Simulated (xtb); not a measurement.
# CH6AlNSi (SMILES [AlH2][N]1C[SiH2]1): GFN1-xTB

What is the vertical singlet–triplet gap of CH6AlNSi at GFN1-xTB? 

Program for the calculation: xtb 6.7.1.

15 further runs of the same task are left out: 15 set aside as unsound or not needed.

**1. The system as given**

CH6AlNSi: 10 atoms, total charge 0, spin state singlet. SMILES: `[AlH2][N]1C[SiH2]1`. The shape is that of a PBE0-D4/def2-TZVP optimisation.

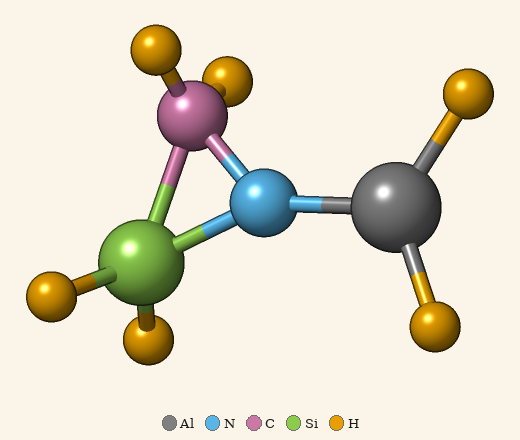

Viewed from a chosen angle; aluminium grey, nitrogen blue, carbon pink, silicon green, hydrogen amber.

**2. Energy and forces at GFN1-xTB**

The input, mol.coord:

```
$coord
     -0.400243993196      3.706697793453      0.309537139214  al
     -0.007558904499      0.415550774805     -0.051778495815  n
     -0.234137066841     -1.893127631650      1.555055627955  c
      0.687860309364     -2.245561553893     -1.752154062753  si
      0.097131922806      5.408774113904     -2.100997505359  h
     -1.217361569484      4.791211616376      2.978397345023  h
      1.158213141783     -2.068872161240      3.060033513607  h
     -2.139925863526     -2.363480464069      2.172240180257  h
     -1.133079784326     -3.124095229231     -3.685721833470  h
      3.346327021487     -2.724040208648     -2.479698620734  h
$end
```

Started as:

```bash
xtb mol.coord --grad -u 0 --gfn1 --parallel 1 > run.log
```

Output:

```text
* xtb version 6.7.1
[...]
[WARNING] Please study the warnings concerning your input carefully
-1- prog_main_parseArguments: The use of '--gfn1' is discouraged, please use '--gfn 1' next time
########################################################################
[...]
          :  # basis functions                  40          :
[...]
          :  # electrons                        22          :
[...]
          :  Hamiltonian                  GFN1-xTB          :
[...]
          :  net charge                          0          :
          :  unpaired electrons                  0          :
[...]
   *** convergence criteria satisfied after 10 iterations ***
[...]
         ::                     SUMMARY                     ::
         :::::::::::::::::::::::::::::::::::::::::::::::::::::
         :: total energy             -11.648363438978 Eh    ::
         :: gradient norm              0.062813446293 Eh/a0 ::
         :: HOMO-LUMO gap              4.439510972167 eV    ::
         ::.................................................::
         :: SCC energy               -11.756125416602 Eh    ::
         :: -> electrostatic           0.025764072007 Eh    ::
         :: repulsion energy           0.110867917184 Eh    ::
         :: dispersion energy         -0.003105939559 Eh    ::
         :: halogen bond corr.         0.000000000000 Eh    ::
         :: add. restraining           0.000000000000 Eh    ::
         :: total charge              -0.000000000000 e     ::
         :::::::::::::::::::::::::::::::::::::::::::::::::::::
[...]
        11        2.0000           -0.3821702             -10.3994 (HOMO)
        12                         -0.2190212              -5.9599 (LUMO)
[...]
     #   Z sym  total        # sym  WBO       # sym  WBO       # sym  WBO
 ---------------------------------------------------------------------------
     1  13 al   2.918 --     2 n    0.974     5 h    0.864     6 h    0.856
                             4 si   0.118
     2   7 n    3.296 --     4 si   1.334     1 al   0.974     3 c    0.856
     3   6 c    3.913 --     4 si   1.041     8 h    0.945     7 h    0.945
                             2 n    0.856
     4  14 si   4.403 --     2 n    1.334     3 c    1.041    10 h    0.911
                             9 h    0.910     1 al   0.118
     5   1 h    0.986 --     1 al   0.864
     6   1 h    0.987 --     1 al   0.856
     7   1 h    1.008 --     3 c    0.945
     8   1 h    1.008 --     3 c    0.945
     9   1 h    0.994 --     4 si   0.910
    10   1 h    0.994 --     4 si   0.911
[...]
          | TOTAL ENERGY              -11.648363438978 Eh   |
          | GRADIENT NORM               0.062813446293 Eh/α |
          | HOMO-LUMO GAP               4.439510972167 eV   |
           -------------------------------------------------
[...]
```

Standard error:

```text
normal termination of xtb
```

It took 0.034 s on 1 thread of Intel Xeon Platinum 8488C (Sapphire Rapids), shared host.

**3. The triplet at the same level**

The input, in.coord:

```
$coord angs
    -0.2118000     1.9615000     0.1638000  Al
    -0.0040000     0.2199000    -0.0274000  N
    -0.1239000    -1.0018000     0.8229000  C
     0.3640000    -1.1883000    -0.9272000  Si
     0.0514000     2.8622000    -1.1118000  H
    -0.6442000     2.5354000     1.5761000  H
     0.6129000    -1.0948000     1.6193000  H
    -1.1324000    -1.2507000     1.1495000  H
    -0.5996000    -1.6532000    -1.9504000  H
     1.7708000    -1.4415000    -1.3122000  H
$end
```

Started as:

```bash
xtb --json --chrg 0 --uhf 2 --gfn 1 --grad --parallel 1 -- in.coord | tee xtb.out
```

Output:

```text
* xtb version 6.7.1
[...]
          :  # basis functions                  40          :
[...]
          :  # electrons                        22          :
[...]
          :  Hamiltonian                  GFN1-xTB          :
[...]
          :  net charge                          0          :
          :  unpaired electrons                  2          :
[...]
   *** convergence criteria satisfied after 14 iterations ***
[...]
         ::                     SUMMARY                     ::
         :::::::::::::::::::::::::::::::::::::::::::::::::::::
         :: total energy             -11.475687903726 Eh    ::
         :: gradient norm              0.131273715667 Eh/a0 ::
         :: HOMO-LUMO gap              0.505042149159 eV    ::
         ::.................................................::
         :: SCC energy               -11.583449881353 Eh    ::
         :: -> electrostatic           0.018833182989 Eh    ::
         :: repulsion energy           0.110867917187 Eh    ::
         :: dispersion energy         -0.003105939559 Eh    ::
         :: halogen bond corr.         0.000000000000 Eh    ::
         :: add. restraining           0.000000000000 Eh    ::
         :: total charge              -0.000000000000 e     ::
         :::::::::::::::::::::::::::::::::::::::::::::::::::::
[...]
        12        0.9999           -0.2178270              -5.9274 (HOMO)
        13        0.0001           -0.1992671              -5.4223 (LUMO)
[...]
     #   Z sym  total        # sym  WBO       # sym  WBO       # sym  WBO
 ---------------------------------------------------------------------------
     1  13 Al   2.851 --     5 H    0.837     6 H    0.804     2 N    0.789
                             4 Si   0.283
     2   7 N    3.113 --     3 C    1.109     4 Si   1.106     1 Al   0.789
     3   6 C    3.844 --     2 N    1.109     8 H    0.944     7 H    0.944
                             4 Si   0.687
     4  14 Si   4.091 --     2 N    1.106    10 H    0.914     9 H    0.914
                             3 C    0.687     1 Al   0.283
     5   1 H    0.988 --     1 Al   0.837
     6   1 H    0.985 --     1 Al   0.804
     7   1 H    1.024 --     3 C    0.944
     8   1 H    1.024 --     3 C    0.944
     9   1 H    0.993 --     4 Si   0.914
    10   1 H    0.993 --     4 Si   0.914
[...]
          | TOTAL ENERGY              -11.475687903726 Eh   |
          | GRADIENT NORM               0.131273715667 Eh/α |
          | HOMO-LUMO GAP               0.505042149159 eV   |
           -------------------------------------------------
[...]
```

Standard error:

```text
normal termination of xtb
```

It took 0.034 s on 1 thread of Intel Xeon Platinum 8488C (Sapphire Rapids), shared host.

**4. What came out**

At GFN1-xTB:

| quantity | value |
| --- | --- |
| singlet: total energy | -11.64836 Eh |
| singlet: dipole moment | 1.08 D |
| singlet: HOMO energy | -10.40 eV |
| singlet: LUMO energy | -5.96 eV |
| singlet: HOMO–LUMO gap | 4.44 eV |
| singlet: dispersion energy | -8.15 kJ/mol |
| singlet: largest force on an atom | 1.861 eV/Å |
| triplet: total energy | -11.47569 Eh |
| triplet: dipole moment | 2.88 D |
| triplet: HOMO energy (partly filled) | -5.93 eV |
| triplet: LUMO energy | -5.42 eV |
| triplet: dispersion energy | -8.15 kJ/mol |
| triplet: largest force on an atom | 4.993 eV/Å |
| vertical energy of the triplet above the singlet | 4.699 eV |

The method runs without spin polarisation, so open shells lack the exchange term that lowers high spin: such gaps come out too high and can have the wrong sign. The largest force (singlet) is 1.86 eV/Å: the shape isn't a stationary point for this species at this level. At this shape the triplet lies 4.70 eV (108 kcal/mol) above the singlet.
